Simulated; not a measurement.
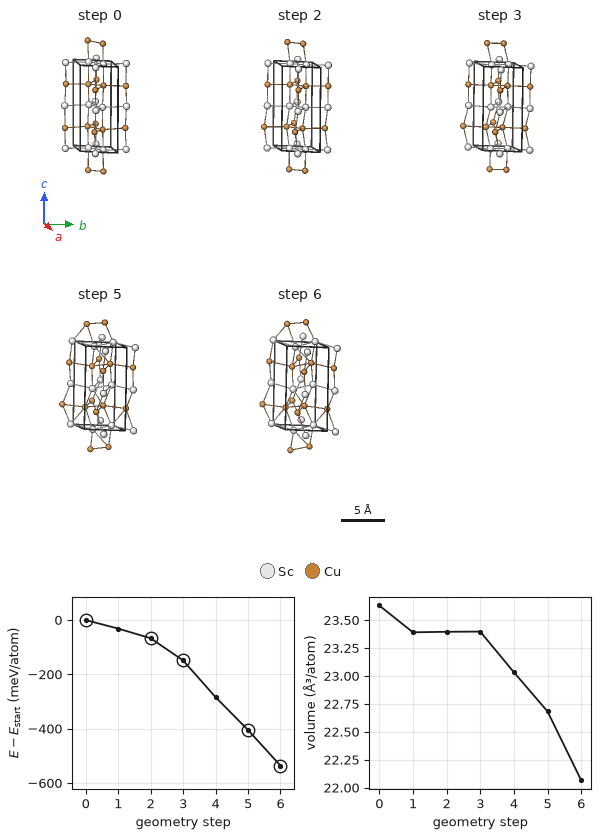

Frames of a relaxation of a crystal of ScCu (a generated structure, set up in P1) (coarse preliminary run), marked on the history of the run. Style: ball-and-stick. Shown: the cell of the calculation, reduced to other axes, slightly off an axis. Lengths and directions refer to the drawn axes.

All numbers below come from an electronic-structure code, DFT PBE, scalar-relativistic, plane waves, PAW. (plane-wave cutoff 420 eV; k-point mesh 6 × 6 × 2; occupations gaussian; smearing width 0.2 eV; no spin polarisation; cell and atoms relaxed; force threshold 0.025 eV/Å; at most 60 steps)

What happens along the run?

The run was cut off at its time limit before the relaxation converged, so the last structure is only a point on the way. After 6 geometry steps the energy has fallen by 536 meV per atom. The largest force component goes from 0.89 to 0.66 eV/Å. The pressure goes from 0.58 to −0.93 GPa. The atom that moves furthest relative to the cell is a Sc atom (0.79 Å roughly along [3 0 −1]). By element the largest moves are Sc 0.79 Å, Cu 0.76 Å. Cell: a 4.511 → 4.375 Å (−3.0 %), b 4.636 → 5.225 Å (+12.7 %), c 10.233 → 9.953 Å (−2.7 %), α 89.5° → 87.5°, β 89.3° → 88.3°, γ 62.1° → 50.9°. Volume −6.6 %. Some distances before and after: Cu–Sc 3.657 → 2.468 Å, Cu–Sc 3.685 → 2.499 Å, Cu–Sc 3.628 → 2.756 Å, Sc–Sc 2.693 → 3.181 Å. New bonds form: Cu–Sc (3.63 → 2.76 Å), Cu–Sc (3.66 → 2.47 Å), Cu–Sc (3.69 → 2.50 Å). Among the angles between lasting bonds that change: Sc–Cu–Sc 171.3° → 123.6°, Sc–Cu–Sc 176.8° → 132.1°, Cu–Sc–Cu 173.2° → 132.8°. The space group stays P1 (No. 1). From step 0 to 2: a Cu atom moves most (0.28 Å), volume −1.0 %, energy −66.9 meV per atom. From step 2 to 3: a Cu atom moves most (0.20 Å), energy −81.7 meV per atom. From step 3 to 5: a Sc atom moves most (0.37 Å), volume −3.1 %, energy −256 meV per atom. From step 5 to 6: a Sc atom moves most (0.18 Å), volume −2.7 %, energy −131 meV per atom.

| step | E − E(0), meV/atom | largest force component, eV/Å | pressure, GPa | volume, Å³/atom |
| --- | --- | --- | --- | --- |
| 0 | 0.00 | 0.8860 | 0.58 | 23.632 |
| 1 | -31.42 | 0.4505 | 0.90 | 23.392 |
| 2 | -66.92 | 0.4655 | 0.82 | 23.396 |
| 3 | -148.64 | 0.8215 | 0.28 | 23.398 |
| 4 | -283.66 | 0.9675 | -0.02 | 23.034 |
| 5 | -404.61 | 0.7883 | -0.58 | 22.683 |
| 6 | -535.85 | 0.6551 | -0.93 | 22.067 |

Cost: the PBE cell relaxation behind this (8 atoms in its input) was stopped at its time limit after 9.7 min of wall time on one thread of AMD EPYC 7R43 (Zen 3), with a peak memory of 0.72 GiB. Launch command: `dft run input.yaml --threads 1 --pin off --max-ram 2560MiB --backend cpu --events-out ev --progress --plain --runs-dir out`. The host was shared, and the program was a development build.
